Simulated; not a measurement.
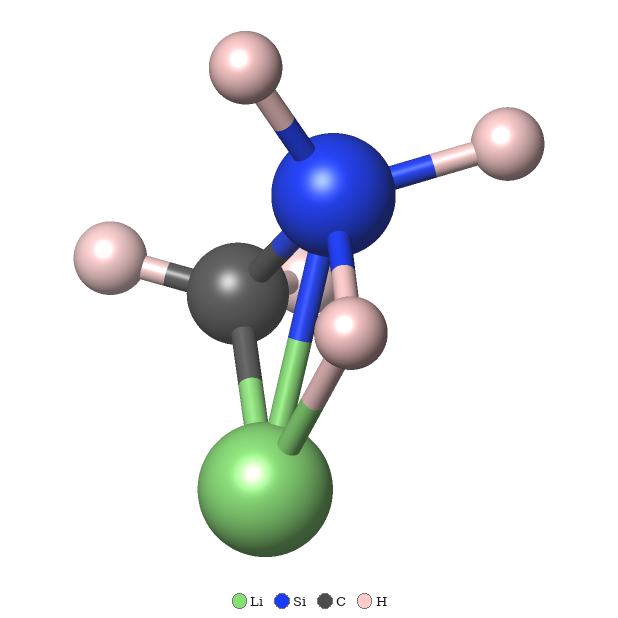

The picture shows a molecular structure as a ball-and-stick model.

The computed structure is the end point of a PBE0-D4/def2-TZVP optimisation. No frequency run is at hand to confirm it as a minimum.

Question: Give the formula.

Answer: CH₅LiSi, 8 atoms: 1 carbon, 5 hydrogen, 1 lithium and 1 silicon.

Question: How many bonds of each kind are drawn?

Answer: 3 Si–H, 2 C–H, 1 Li–Si, 1 C–Si, 1 C–Li, 1 Li–H. Sticks follow a distance rule.

Time and hardware: the PBE0-D4/def2-TZVP run behind this (8 atoms in its input) took 10 s of wall time on 2 threads of Arm Neoverse V2. The host was shared with other jobs. The program was a development build.
